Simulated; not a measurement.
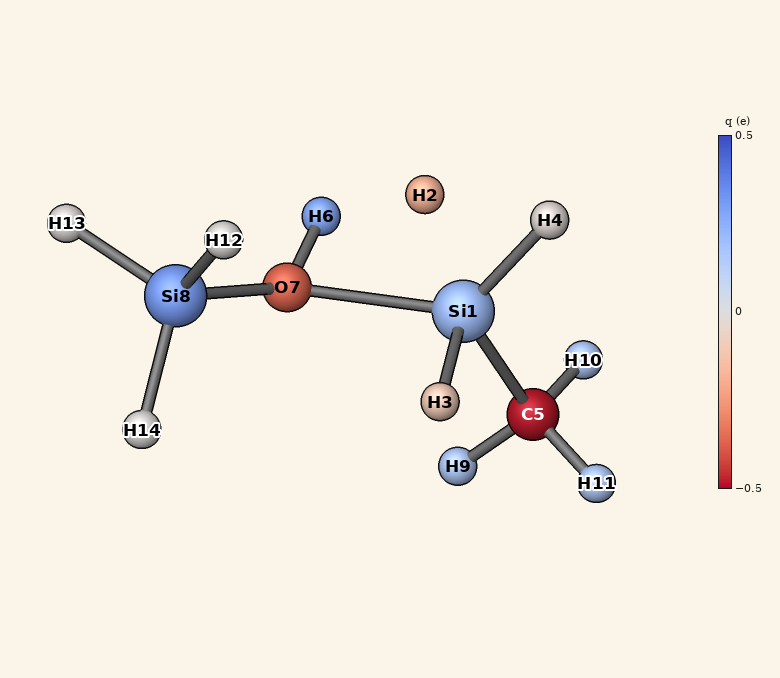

Atoms are coloured by their Mulliken charges. Computed geometry: PBE0-D4/def2-TZVP saddle-point search. Properties computed with RKS PBE0-D4/def2-TZVP.

**Which atom carries the highest charge (most positive or least negative)?**

Si8 (0.29 e).

**And the lowest?**

C5 (−0.48 e).

Give the Mulliken charges atom by atom.

```tsv
atom	value (e)
Si1	0.18
H2	−0.17
H3	−0.09
H4	−0.02
C5	−0.48
H6	0.26
O7	−0.36
Si8	0.29
H9	0.14
H10	0.14
H11	0.14
H12	−0.01
H13	−0.01
H14	−0.01
```

Mulliken values depend strongly on the basis set and can even reverse the polarity of a bond.

The PBE0-D4/def2-TZVP vibrational analysis behind this (14 atoms in its input) took 1.9 min on 8 threads of Arm Neoverse V1. The host was shared, and the program was a development build.
